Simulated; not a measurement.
# Offsets and T(E) for CdBr2/MgI2, part 3 of 3

Is the second crystal in CdBr2/MgI2 a barrier for electrons, for holes, or both? The lead is CdBr2 1T layers and the layer set into it MgI2 1T layers, on a common net of side 4.16 Å (+4.0 % and +0.0 % against typed lattice constants near PBE's). Layer spacings come from each crystal relaxed along the normal on that net, and the joins take the mean spacing. The first steps treat the bulk crystals alone.

PBE+D3(BJ) DFT, plane waves, PAW files (the session's first sound run).

So far, slowest decay in the lead, at its filling level (Å⁻¹): step 6 (T(E) of the stack, stack CdBr2 12 / MgI2 3, barrier …) 0.201.

**7. T(E) of the stack, stack CdBr2 12 / MgI2 6, barrier thickness 13.4 Å**

Level of this step: PBE DFT, plane waves, PAW files; ballistic transmission by layer matching, the first crystal as both leads.

System of this step: CdBr2 (12) / MgI2 (6). The cell holds 18 atoms: 8 Br, 4 Cd, 4 I and 2 Mg. Cell: a = 4.160 Å, b = 4.160 Å, c = 37.794 Å, α = 90.0°, β = 90.0°, γ = 120.0°. Regions: 0: CdBr2, 12 atoms (8 Br and 4 Cd); 1: MgI2, 6 atoms (4 I and 2 Mg). The structure's axis is c.

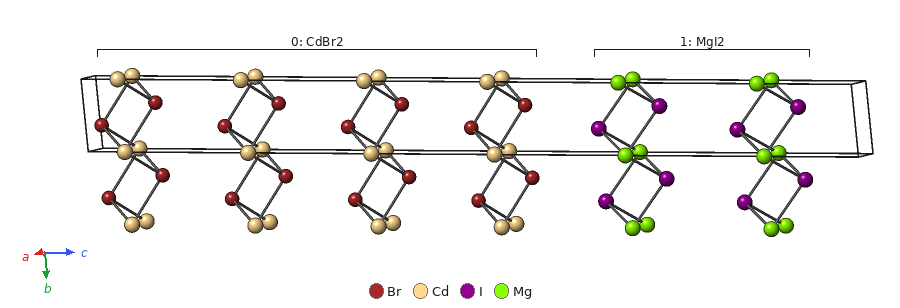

The cell of this step (bromine red, cadmium orange, iodine purple, magnesium green). 1×2×1 cells are drawn. Some periodic images of atoms are drawn too.

A thicker layer on the same net, with the same lead.

File input.yaml:

```yaml
crystal:
  lattice:
    - [4.16, 0.0, 0.0]
    - [-2.08, 3.6026656797, 0.0]
    - [0.0, 0.0, 37.794450607]
  atoms:
    - { symbol: Br, position: [0.3333333333, 0.6666666667, 0.0] }
    - { symbol: Cd, position: [0.0, 0.0, 0.0395983967] }
    - { symbol: Br, position: [0.6666666667, 0.3333333333, 0.0791967934] }
    - { symbol: Br, position: [0.3333333333, 0.6666666667, 0.159974128] }
    - { symbol: Cd, position: [0.0, 0.0, 0.1995725246] }
    - { symbol: Br, position: [0.6666666667, 0.3333333333, 0.2391709213] }
    - { symbol: Br, position: [0.3333333333, 0.6666666667, 0.3199482559] }
    - { symbol: Cd, position: [0.0, 0.0, 0.3595466526] }
    - { symbol: Br, position: [0.6666666667, 0.3333333333, 0.3991450493] }
    - { symbol: Br, position: [0.3333333333, 0.6666666667, 0.4799223839] }
    - { symbol: Cd, position: [0.0, 0.0, 0.5195207806] }
    - { symbol: Br, position: [0.6666666667, 0.3333333333, 0.5591191773] }
    - { symbol: I, position: [0.3333333333, 0.6666666667, 0.645481285] }
    - { symbol: Mg, position: [0.0, 0.0, 0.6895337166] }
    - { symbol: I, position: [0.6666666667, 0.3333333333, 0.7335861482] }
    - { symbol: I, position: [0.3333333333, 0.6666666667, 0.8255330291] }
    - { symbol: Mg, position: [0.0, 0.0, 0.8695854607] }
    - { symbol: I, position: [0.6666666667, 0.3333333333, 0.9136378923] }
kpoints:
  mp_grid: { grid: [8, 8, 1] }
scf:
  occupations: { method: fixed }
  max_iter: 120
hamiltonian:
  xc: pbe
output:
  eigenvalues: true
  dos: { projected: true, e_range: [-5, 7], de: 0.05 }
  transmission:
    leads: [[4, 7]]
    kpoints: [[0.0, 0.0], [-0.0833, 0.0417]]
    e_range: [-1.5, 4.4]
    de: 0.07
  write_potential: true
  write_density: true
  volumetric_format: npy
  elf: true
checkpoint:
  write: b6.run
  compress: false
  write_wavefunctions: false
```

Launch:

```
$ dft run input.yaml --threads 4 --pin off --max-ram 8192MiB --backend cpu --events-out ev --progress --plain --runs-dir out
```

Numbers of over 12 decimals in the logs are rounded to 6 here.

Log:

```text
[...]
Crystal: 18 atoms, lattice volume = 566.429 Å³
Basis set: ecut = 420 eV, 10933 PW (Γ)
Bands: 135, of which v1, the nominal top of the filled ones, is band 112 counted from 1 (111 counted from 0)
Symmetry: 12 space group operations
[...]
k-points: 10 of 64
[...]
SCF iter   1: F=—  HF=-89199.237928 eV  |F-HF|=—  |Δ(HF+E_count)|=         —  Δρ=6.90e-4  dr2=1.18e-1  ethr=1.77e-3  ⟨swp⟩=5.8  Hψ=4330  notcnv=0  defer=204
[...]
SCF iter   8: F=-89199.207218 eV  HF=-89199.207218 eV  |F-HF|=3.96e-8  |Δ(HF+E_count)|=   2.15e-7  Δρ=2.60e-6  dr2=4.59e-8  ethr=4.46e-11  ⟨swp⟩=18.4  Hψ=8286  notcnv=0
SCF 1 converged in 8 iterations: F = -89199.207218 eV  dr2 = 4.59e-8
[...]
transmission: 13 of 122 steps passed
transmission: 25 of 122 steps passed
[...]
transmission: 122 of 122 steps passed
SCF converged after 8 iterations
Free energy (F): -89199.207218 eV
[...]
Internal energy: -89199.207218 eV  (E = F + TS)
E sigma→0 (E₀):  -89199.207218 eV
Fermi energy:    4.626769 eV
[...]
--- Band table (eV; the first three rows and the last of 10) ---
  k-point 0: bands = [... 108 lower, 4.5708, 4.5708, 4.6268, 4.6268, 6.5061, 6.8158, 7.1477, 7.4579, ... 19 higher]
  k-point 1: bands = [... 108 lower, 4.2615, 4.5213, 4.5385, 4.5982, 7.0263, 7.2068, 7.4185, 7.5989, ... 19 higher]
  k-point 2: bands = [... 108 lower, 4.1342, 4.3512, 4.4092, 4.4579, 7.5328, 7.6300, 7.7583, 7.8685, ... 19 higher]
  k-point 9: bands = [... 108 lower, 3.8276, 3.9012, 4.0590, 4.1428, 7.8745, 7.9632, 8.0754, 8.1777, ... 19 higher]
--- Transmission ---
  basis      : 127 plane waves across, 61 finite elements along
  points     : 2, as listed
[...]
channels       : 0.000000e0 a spin
[...]
slowest decay  : 0.1996 /Å at (0.0000, 0.0000)
  junction   : crystal 0 to crystal 0, 10.57 to 42.31 Å
    transmission   : 0.000000e0 a spin
[...]
```

Wall time 27 s (4 threads of Arm Neoverse V2, shared host); peak memory 1.9 GiB; 98 s of CPU time.

This step gave:

```
free energy                      : -89199.2072 eV
Fermi energy                     : 4.627 eV
gap on the k-mesh                : 1.879 eV
potential step in the lower lead : 10.6 meV
```

One spin. Table of transmission, mean over the listed wavevectors by energy, zero at the highest filled level on the SCF mesh:

| energy (eV) | transmission, mean over the listed wavevectors |
| --- | --- |
| -1.500 | 0.211 |
| -1.080 | 0.467 |
| -1.010 | 0.238 |
| -0.730 | 0.565 |
| -0.520 | 0 |
| -0.030 | 0 |
| 0.530 | 0 |
| 1.020 | 0 |
| 1.510 | 0 |
| 2.000 | 0.00274 |
| 2.490 | 0.00565 |
| 2.980 | 6.4e-5 |
| 3.470 | 0 |
| 4.030 | 0 |

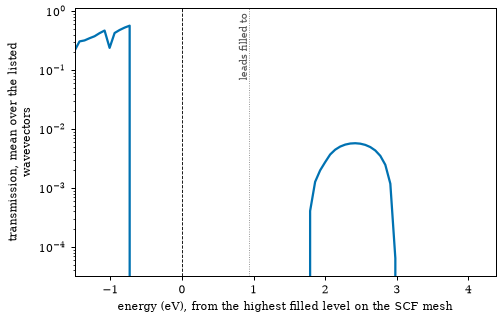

Transmission, mean over the listed wavevectors against energy.

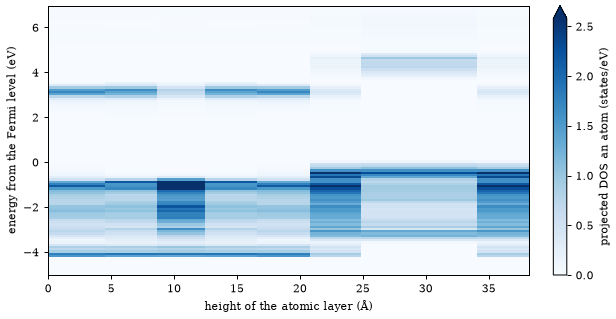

Projected DOS an atom over height of the atomic layer and energy from the Fermi level. Layers: Cd Br Br Cd Br Br Cd Br Br Cd Br I Mg I I Mg I Br; projections on atoms miss part of the total, and the computed bands can run out at the top of the range; a column is the mean of 2 neighbouring layers, the last of those left over.

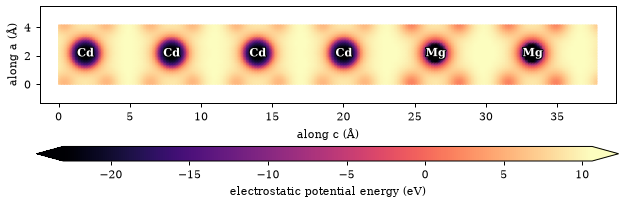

Electrostatic potential energy in the ca plane at fractional y = 0.000, with atoms of Cd and Mg within 0.2 Å of it. With pseudopotentials it is smooth inside the atoms' cores, unlike the true potential. The map starts off the cell's origin, so that atoms lie inside it.

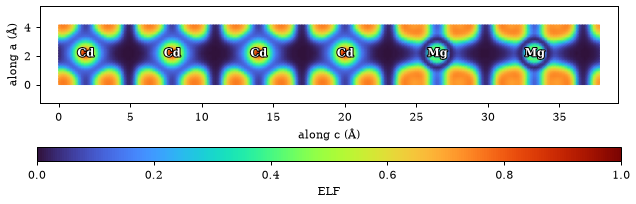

ELF in the ca plane at fractional y = 0.000, with atoms of Cd and Mg within 0.2 Å of it. It is the smooth field of the valence electrons, not physical close to the nuclei. The map starts off the cell's origin, so that atoms lie inside it.

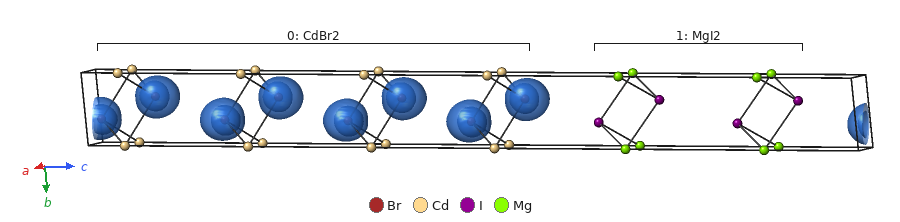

Surface of ELF = 0.84.

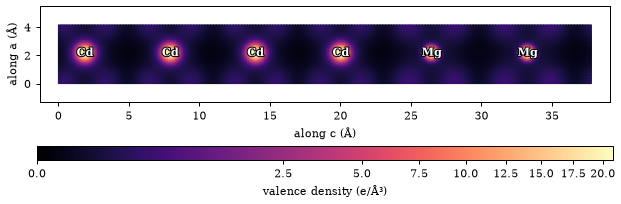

Valence density in the ca plane at fractional y = 0.000, with atoms of Cd and Mg within 0.2 Å of it. It is the smooth field of the valence electrons, not physical close to the nuclei. The map starts off the cell's origin, so that atoms lie inside it. The colour scale is stretched toward low values.

At the listed wavevectors the lead's channels close after -0.73 eV and open again at +1.79 eV (grid energies). At +1.99 eV, 0.2 eV over the upper of these grid energies, the mean transmission is 0.0026, and at -0.93 eV it is 0.43. In the worse lead the potential repeats within 11 meV, which the program lets pass.

**8. Band offsets**

This step: Band offsets by the line-up of averaged potentials, PBE DFT, plane waves, PAW files.

The middles of both crystals in the thickest stack are taken as bulk-like. The averaged potential there ties each bulk run's band edges to one scale.

File align.yaml:

```yaml
offset:
  left: { bulk: { run: CdBr2.run }, window: [6.62, 14.752], period: 6.0461 }
  right: { bulk: { run: MgI2.run }, window: [25.991, 32.796], period: 6.805 }
  interface: { run: b6.run, axis: 3 }
```

Launch:

```
$ dft align-bands align.yaml -- --threads 4 --pin off
```

Log:

```text
valence offset +0.833 eV, conduction offset +1.836 eV (right less left)
  left: levels by pbe on the potential of pbe; from 6.62 to 14.75 Å its average varies by 0.0002 eV and climbs by -0.0000; the bulk's density to 0.00 %
  right: levels by pbe on the potential of pbe; from 25.99 to 32.80 Å its average varies by 0.0035 eV and climbs by -0.0002; the bulk's density to 0.00 %
  line-up +1.5949 eV
```

The job ended after 5.7 s (4 threads).

Numbers from this step:

| Quantity | Value |
| --- | --- |
| valence-band offset | 0.8333 eV |
| conduction-band offset | 1.836 eV |
| line-up of the mean potentials | 1.595 eV |
| climb of the potential across the left window | -2.29e-5 eV |
| climb of the potential across the right window | -2.37e-4 eV |

The valence offset is +0.83 eV. Inside the windows the averaged potential varies by 0.0035 eV at most, within the program's limit of 0.03 eV. By hand: the valence edge lies +0.399 eV from the mean potential in the first crystal and -0.363 eV in the second, and the means differ by +1.595 eV across the join, so the offset is (-0.363) − (+0.399) + (+1.595) = +0.833 eV.

**9. The alignment as a diagram**

This step: Band alignment, PBE DFT, plane waves, PAW files.

No new run: the edges on one scale.

The band alignment (eV, zero at the valence edge of the left side):

|  | conduction bottom | valence top |
| --- | --- | --- |
| CdBr2 (PBE) | 2.43 | 0.00 |
| MgI2 (PBE) | 4.27 | 0.83 |

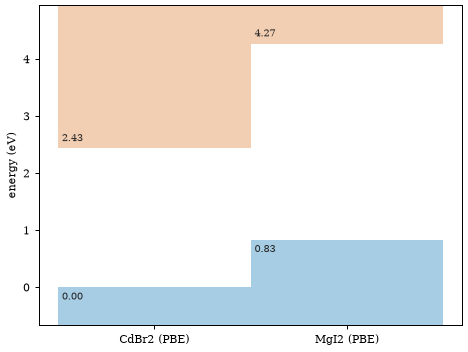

Band alignment. Shaded: valence and conduction bands.

**10. A repeat with changed settings**

This step: PBE DFT, plane waves, PAW files; ballistic transmission by layer matching, the first crystal as both leads; changed: kpoints.mp_grid.shift = [0.5, 0.5, 0.0], basis.xc_grid = 1.

System of this step: CdBr2 (12) / MgI2 (3). The cell holds 15 atoms: 8 Br, 4 Cd, 2 I and 1 Mg. Cell: a = 4.160 Å, b = 4.160 Å, c = 30.989 Å, α = 90.0°, β = 90.0°, γ = 120.0°. Regions: 0: CdBr2, 12 atoms (8 Br and 4 Cd); 1: MgI2, 3 atoms (2 I and 1 Mg). The structure's axis is c.

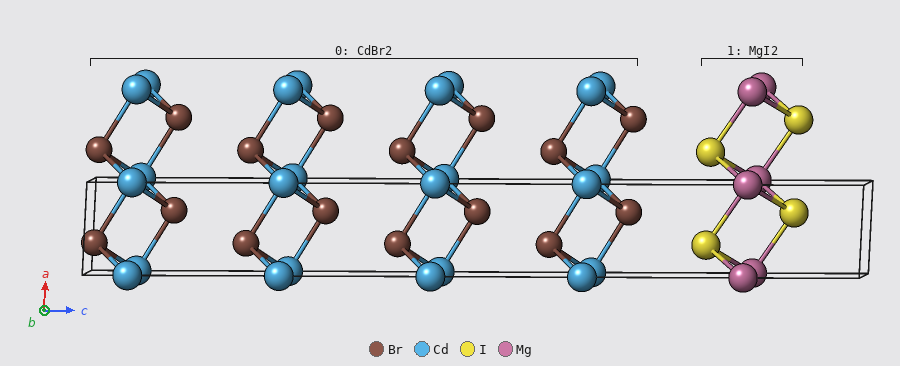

The cell of this step (bromine brown, cadmium blue, iodine yellow, magnesium pink). 2×1×1 cells are drawn. Some periodic images of atoms are drawn too.

This run repeats an earlier one, its twin (the barrier run, CdBr2 12 / MgI2 3), with two settings changed (kpoints.mp_grid.shift, basis.xc_grid; files written aside). It is meant to test whether the SCF mesh is converged and whether the numerical route changes the result or only the time. Where the input is shown as a difference, that is against the step before, not the twin.

File input.yaml:

```yaml
crystal:
  lattice:
    - [4.16, 0.0, 0.0]
    - [-2.08, 3.6026656797, 0.0]
    - [0.0, 0.0, 30.9894938591]
  atoms:
    - { symbol: Br, position: [0.3333333333, 0.6666666667, 0.0] }
    - { symbol: Cd, position: [0.0, 0.0, 0.0482937751] }
    - { symbol: Br, position: [0.6666666667, 0.3333333333, 0.0965875502] }
    - { symbol: Br, position: [0.3333333333, 0.6666666667, 0.1951027114] }
    - { symbol: Cd, position: [0.0, 0.0, 0.2433964865] }
    - { symbol: Br, position: [0.6666666667, 0.3333333333, 0.2916902617] }
    - { symbol: Br, position: [0.3333333333, 0.6666666667, 0.3902054229] }
    - { symbol: Cd, position: [0.0, 0.0, 0.438499198] }
    - { symbol: Br, position: [0.6666666667, 0.3333333333, 0.4867929731] }
    - { symbol: Br, position: [0.3333333333, 0.6666666667, 0.5853081343] }
    - { symbol: Cd, position: [0.0, 0.0, 0.6336019094] }
    - { symbol: Br, position: [0.6666666667, 0.3333333333, 0.6818956845] }
    - { symbol: I, position: [0.3333333333, 0.6666666667, 0.7872219745] }
    - { symbol: Mg, position: [0.0, 0.0, 0.8409478423] }
    - { symbol: I, position: [0.6666666667, 0.3333333333, 0.8946737101] }
kpoints:
  mp_grid: { grid: [8, 8, 1], shift: [0.5, 0.5, 0.0] }
scf:
  occupations: { method: fixed }
  max_iter: 120
hamiltonian:
  xc: pbe
output:
  eigenvalues: true
  transmission:
    leads: [[4, 7]]
    kpoints: [[0.0, 0.0], [-0.0833, 0.0417]]
    e_range: [-1.5, 4.4]
    de: 0.07
  write_potential: true
  write_density: true
  volumetric_format: npy
basis:
  xc_grid: 1
```

Launch:

```
$ dft run input.yaml --threads 4 --pin off --max-ram 8192MiB --backend cpu --events-out ev --progress --plain --runs-dir out
```

Log:

```text
Warning: crystal.symmetry: narrowed to the stabiliser of the k-point mesh — unitary ops 12 → 4; excluded 8 operations that carry a point of the 8×8×1 mesh (shift [0.5, 0.5, 0]) off the mesh (the run samples exactly the mesh kpoints.mp_grid names, as under crystal.symmetry.detect: false, and its converged state has the mesh's symmetry, not the crystal's; ε∞, the Born charges and the force constants of a linear response (`dielectric:` by the response, `phonons.method: dfpt`) are averaged over those of the crystal's operations that the state keeps within a tolerance, where `mesh_tensors`, `unaveraged_element` or `gamma_mean_max_change_ev_ang2` stands beside them; [rest of the remark cut]
[...]
Crystal: 15 atoms, lattice volume = 464.442 Å³
Basis set: ecut = 420 eV, 8941 PW (Γ)
Bands: 108, of which v1, the nominal top of the filled ones, is band 90 counted from 1 (89 counted from 0)
Symmetry: 4 space group operations
k-points: 20 of 64
[...]
SCF iter   1: F=—  HF=-72246.451176 eV  |F-HF|=—  |Δ(HF+E_count)|=         —  Δρ=6.86e-4  dr2=6.08e-2  ethr=1.77e-3  ⟨swp⟩=5.8  Hψ=7018  notcnv=0  defer=316
[...]
SCF iter   8: F=-72246.432652 eV  HF=-72246.432652 eV  |F-HF|=4.19e-8  |Δ(HF+E_count)|=   2.03e-7  Δρ=2.04e-6  dr2=3.13e-8  ethr=5.56e-11  ⟨swp⟩=17.0  Hψ=11960  notcnv=0
SCF 1 converged in 8 iterations: F = -72246.432652 eV  dr2 = 3.13e-8
[...]
transmission: 12 of 106 steps passed
transmission: 22 of 106 steps passed
[...]
transmission: 106 of 106 steps passed
SCF converged after 8 iterations
Free energy (F): -72246.432652 eV
[...]
Internal energy: -72246.432652 eV  (E = F + TS)
E sigma→0 (E₀):  -72246.432652 eV
Fermi energy:    4.540799 eV
[...]
--- Band table (eV; the first three rows and the last of 20) ---
  k-point 0: bands = [... 86 lower, 4.0321, 4.2881, 4.3072, 4.4877, 6.8549, 7.0888, 7.2935, 7.5238, ... 14 higher]
  k-point 1: bands = [... 86 lower, 3.8018, 3.9274, 4.2417, 4.3439, 7.5158, 7.5803, 7.6582, 7.7345, ... 14 higher]
  k-point 2: bands = [... 86 lower, 3.6911, 3.7237, 4.0760, 4.1754, 7.4764, 7.5810, 7.7437, 7.8545, ... 14 higher]
  k-point 19: bands = [... 86 lower, 3.6270, 3.6816, 3.9191, 4.1402, 7.3749, 7.4531, 7.5477, 7.6347, ... 14 higher]
--- Transmission ---
  basis      : 127 plane waves across, 53 finite elements along
  points     : 2, as listed
[...]
channels       : 0.000000e0 a spin
[...]
slowest decay  : 0.1971 /Å at (0.0000, 0.0000)
  junction   : crystal 0 to crystal 0, 10.57 to 35.51 Å
    transmission   : 0.000000e0 a spin
[...]
```

It took 30 s on 4 threads; peak memory 1.6 GiB; 1.7 min of CPU time.

Numbers from this step:

```
free energy                      : -72246.4327 eV
Fermi energy                     : 4.541 eV
gap on the k-mesh                : 2.050 eV
potential step in the lower lead : 10.3 meV
```

One spin. Table of transmission, mean over the listed wavevectors by energy, zero at the highest filled level on the SCF mesh:

| energy (eV) | transmission, mean over the listed wavevectors |
| --- | --- |
| -1.5000 | 0.365 |
| -1.4300 | 0.716 |
| -1.2200 | 0.633 |
| -1.0100 | 0.657 |
| -0.8700 | 0.417 |
| -0.7300 | 0.224 |
| -0.5200 | 0 |
| -0.2400 | 0 |
| -0.0300 | 0 |
| 0.2500 | 0 |
| 0.5300 | 0 |
| 0.7400 | 0 |
| 1.0200 | 0 |
| 1.2300 | 0 |
| 1.5100 | 0 |
| 1.7200 | 0 |
| 2.0000 | 0.0536 |
| 2.2800 | 0.129 |
| 2.4200 | 0.138 |
| 2.4900 | 0.136 |
| 2.7700 | 0.0883 |
| 2.9800 | 0.00893 |
| 3.2600 | 0 |
| 3.4700 | 0 |
| 3.7500 | 0 |
| 4.0300 | 0 |
| 4.2400 | 0 |

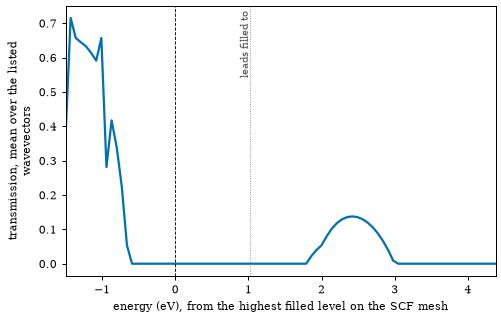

Transmission, mean over the listed wavevectors, plotted against energy.

The mean transmission between -1.50 and +4.38 eV is 0.0906 against 0.0912 in the twin: no change within 1 %, at 1.5 times the CPU time.

**11. The same cell, other settings**

This step: PBE DFT, plane waves, PAW files; ballistic transmission by layer matching, the first crystal as both leads; changed: output.transmission.e_range = [-0.5, 0.5], output.transmission.de = 0.1.

This run repeats an earlier one, its twin (the barrier run, CdBr2 12 / MgI2 3), with two settings changed (output.transmission.e_range, output.transmission.de; files written aside). It is meant to test what the energy window and step decide. Where the input is shown as a difference, that is against the step before, not the twin.

Changes to input.yaml since step 10:

```diff
@@ -22,3 +22,3 @@
 kpoints:
-  mp_grid: { grid: [8, 8, 1], shift: [0.5, 0.5, 0.0] }
+  mp_grid: { grid: [8, 8, 1] }
 scf:
@@ -33,4 +33,4 @@
     kpoints: [[0.0, 0.0], [-0.0833, 0.0417]]
-    e_range: [-1.5, 4.4]
-    de: 0.07
+    e_range: [-0.5, 0.5]
+    de: 0.1
   write_potential: true
@@ -38,3 +38 @@
   volumetric_format: npy
-basis:
-  xc_grid: 1
```

Log:

```text
[...]
Crystal: 15 atoms, lattice volume = 464.442 Å³
Basis set: ecut = 420 eV, 8941 PW (Γ)
Bands: 108, of which v1, the nominal top of the filled ones, is band 90 counted from 1 (89 counted from 0)
Symmetry: 12 space group operations
[...]
k-points: 10 of 64
[...]
SCF iter   1: F=—  HF=-72246.450778 eV  |F-HF|=—  |Δ(HF+E_count)|=         —  Δρ=6.91e-4  dr2=6.10e-2  ethr=1.77e-3  ⟨swp⟩=5.8  Hψ=3485  notcnv=0  defer=156
[...]
SCF iter   8: F=-72246.432494 eV  HF=-72246.432494 eV  |F-HF|=4.27e-8  |Δ(HF+E_count)|=   1.82e-7  Δρ=2.09e-6  dr2=3.26e-8  ethr=5.56e-11  ⟨swp⟩=18.1  Hψ=6211  notcnv=0
SCF 1 converged in 8 iterations: F = -72246.432494 eV  dr2 = 3.26e-8
[...]
transmission: 10 of 94 steps passed
transmission: 19 of 94 steps passed
[...]
transmission: 94 of 94 steps passed
SCF converged after 8 iterations
Free energy (F): -72246.432494 eV
[...]
Internal energy: -72246.432494 eV  (E = F + TS)
E sigma→0 (E₀):  -72246.432494 eV
Fermi energy:    4.547004 eV
[...]
--- Band table (eV; the first three rows and the last of 10) ---
  k-point 0: bands = [... 86 lower, 4.2675, 4.2675, 4.5470, 4.5470, 6.4345, 6.7958, 7.0619, 7.4183, ... 14 higher]
  k-point 1: bands = [... 86 lower, 4.0896, 4.1246, 4.2878, 4.5090, 6.9655, 7.1650, 7.3520, 7.5487, ... 14 higher]
  k-point 2: bands = [... 86 lower, 3.7802, 3.8208, 4.2227, 4.3564, 7.4797, 7.5704, 7.7083, 7.8120, ... 14 higher]
  k-point 9: bands = [... 86 lower, 3.6735, 3.7227, 3.9111, 4.0097, 7.8161, 7.9172, 8.0133, 8.1260, ... 14 higher]
--- Transmission ---
  basis      : 127 plane waves across, 47 finite elements along
  points     : 2, as listed
[...]
channels       : 0.000000e0 a spin
    conductance    : none, crystal 0 has no channel at the energies, or these end too early or step too widely for 300 K: set another output.transmission.e_range or a lower de, or, where they end at an eighth of basis.ecutwfc, a higher one
    slowest decay  : 0.2107 /Å at (0.0000, 0.0000)
  junction   : crystal 0 to crystal 0, 10.57 to 35.51 Å
    transmission   : 0.000000e0 a spin
[...]
```

It took 10 s on 4 threads; peak memory 1.4 GiB.

Numbers from this step:

| Property | Result |
| --- | --- |
| free energy | -72246.4325 eV |
| Fermi energy | 4.547 eV |
| gap on the k-mesh | 1.888 eV |

One spin. The transmission, mean over the listed wavevectors stays at 0 for energy from -0.5 to 0.5 eV.

**12. Outcome**

```yaml
valence_band_offset_barrier_less_lead: 0.833 eV
conduction_band_offset_barrier_less_lead: 1.84 eV
```

**Reading.** On joins as laid the valence offset is +0.83 eV and the conduction offset +1.84 eV. The gaps are staggered (type II): the layer blocks electrons and collects holes. The offsets join the lowest edges, whatever their valley, so carriers of one wavevector can meet a higher barrier. A semilocal functional narrows gaps, and that error enters the offsets. The transmission is the mean over the listed wavevectors alone, without spin-orbit coupling.

[Logs are printed without paths, hosts, clocks, repeated set-up lines and the standing remarks that a program may print on its own settings, such as how far it seeks lower states.]

[Hosts, paths, dates, database ids (printed as entryN), source tags and the programs' standing remarks are cut or masked in the printed files.]
